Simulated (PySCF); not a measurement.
Single-point calculation, with input and output: NH$_{3}$

NH$_{3}$, computed with RKS wB97M-V/def2-TZVPP, density fitting (PySCF 2.14.0).

The geometry comes from this level: PBE0-D4/def2-TZVP.

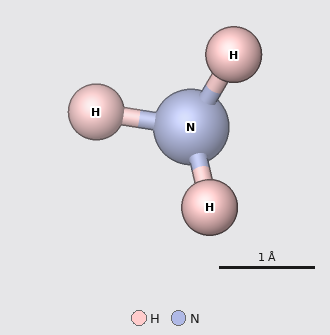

The input geometry (ball-and-stick view, seen at a tilt).

The input
```python
import json, numpy as np
from pyscf import gto, scf, dft, mp, cc
EV, BOHR = 27.211386245988, 0.529177210903
mol = gto.M(atom="""
H 1.560622 -0.629519 0.059451
N 0.782573 -0.271649 0.599820
H 0.520322 -0.995314 1.257818
H 1.131616 0.509627 1.141306
""", basis="def2-tzvpp", charge=0, spin=0, max_memory=7225, verbose=0)
def mean_field(mol, dm=None):
    mf = dft.RKS(mol, xc="wb97m-v").density_fit()
    mf.conv_tol = 1e-9; mf.grids.level = 4
    mf.kernel(dm0=dm)
    if not mf.converged: mf = mf.newton().run(mf.mo_coeff, mf.mo_occ)
    assert mf.converged
    return mf
def d4(mol):
    return 0.0, np.zeros((4, 3))
def energy_and_gradient(mol, dm=None):
    mf = mean_field(mol, dm); e, g = d4(mol)
    return mf, (mf.e_tot + e) * EV, (mf.nuc_grad_method().kernel()[:4] + g) * EV / BOHR
out = {}
mf = mean_field(mol); e = d4(mol)[0]
out.update(energy=(mf.e_tot + e) * EV, converged=True, dispersion=e * EV)
out['s2'] = mf.spin_square()[0]; out['nelec'] = mol.nelec
print(f"Total energy {out['energy']:.6f} eV, <S^2> {out['s2']:.4f}")
json.dump(out, open("out.json", "w"), default=float)
```

Launch command:
```bash
OMP_NUM_THREADS=4 python run.py
```

What the program printed
```
Total energy -1538.843250 eV, <S^2> 0.0000
```

Key numbers

```tsv
quantity	value
outcome	converged
total energy	−1538.8433 eV
hardware	4 threads of Arm Neoverse V1, 23 GiB of memory available, shared host
wall time	20 s (CPU time 74 s)
peak memory	0.37 GiB
```
